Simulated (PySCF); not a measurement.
# C₅H₁₂Si: what the fields show

Input

```
{"job": {"kind": "uv", "xc": "wB97X-D", "basis": "def2-SVPD", "nstates": 8, "ntriplets": 3}, "charge": 0, "multiplicity": 1}
C     -1.558593    -1.077681     0.180438
C     -0.615947     0.017655     0.649061
C     -0.823519     1.379514    -0.048715
Si     1.059674     1.679320    -0.084129
C      0.900857    -0.179337     0.370652
C      1.235146    -1.132839    -0.768926
H     -2.585182    -0.807049     0.423790
H     -1.329637    -2.022169     0.670742
H     -1.491143    -1.219404    -0.895535
H     -0.749982     0.147259     1.727260
H     -1.256349     1.247915    -1.039741
H     -1.464888     2.068325     0.496545
H      1.678691     2.002577    -1.368542
H      1.576521     2.541774     0.978484
H      1.429738    -0.522765     1.262385
H      0.754092    -0.825086    -1.694790
H      2.310682    -1.141472    -0.937821
H      0.921081    -2.150219    -0.539480
```

Run with:

```sh
OMP_NUM_THREADS=1 python probes_run.py task.json out
```

Geometry: GFN2-xTB.

Method: PySCF, wB97X-D/def2-SVPD, SCF density, gas phase.

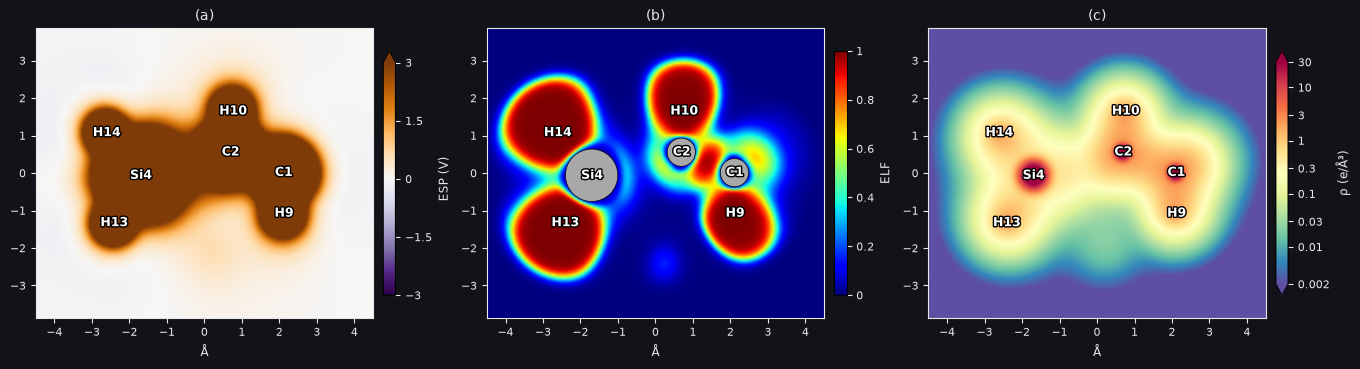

Figure 1. (a) electrostatic potential; (b) electron localisation function; (c) total electron density on the plane of atoms C1, C2 and H10. Grey discs cover the atomic cores in the ELF map.

**Interpret the plot.**

The plane passes through C, Si and H nuclei. C–C (1.52 Å): ρ at the midpoint is about 1.7 e/Å³; the ELF peaks at about 0.95 between the atoms: localised, covalent bonding. C–H (1.09 Å): ρ is about 1.9 e/Å³ halfway; the ELF climbs to about 1 towards the hydrogen, as it does in any bond to H; an ordinary covalent bond to hydrogen. Si–H (1.46 Å): ρ is about 0.79 e/Å³ halfway; the ELF climbs to about 1 towards the hydrogen. The potential has no marked negative region in this plane.

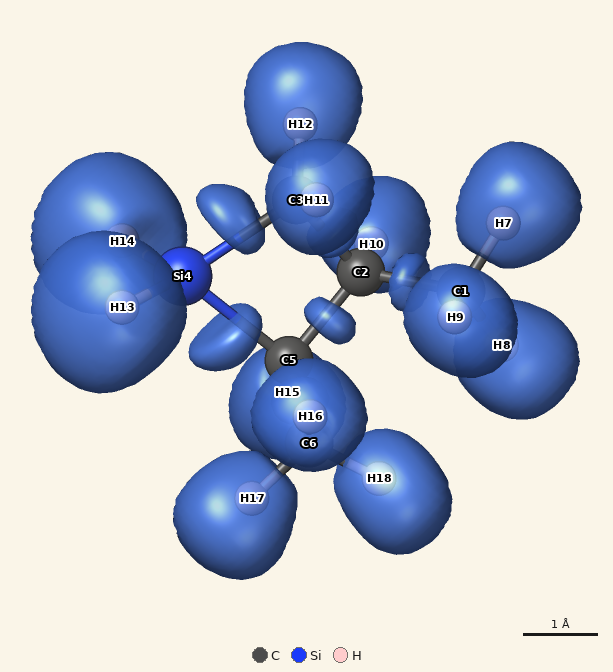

Figure 2. Isosurface of the electron localisation function at 0.85 (blue), seen at a tilt. Core shells and regions of very low density are left out.

**What do the ELF domains correspond to?**

The surface consists of four regions between bonded C–C atoms (shared pairs), two regions between bonded C–Si atoms (shared pairs) and twelve regions around hydrogen nuclei. Along the contacts the grid gives the following. C–Si (1.91 Å): the ELF peaks at about 0.95 between the atoms, as expected for localised, covalent bonding.

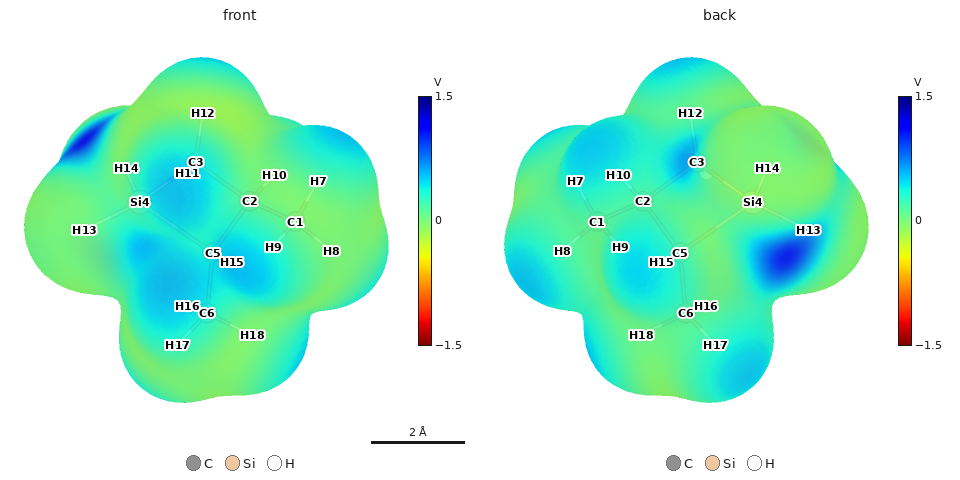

Figure 3. The molecular electrostatic potential painted on the density surface at 0.002 e/bohr³, seen from the front and from behind; red is negative and blue positive.

**Describe the electrostatic potential map.**

The most negative region (about −0.1 V) lies over C3, the most positive (about +1.0 V) over Si4.

Timing: the TDDFT wB97X-D/def2-SVPD run behind this (18 atoms in its input) took 2.2 min (wall time) on one thread of Intel Xeon at 2.5 GHz, with a peak memory of 0.91 GiB. The host was shared with other jobs.
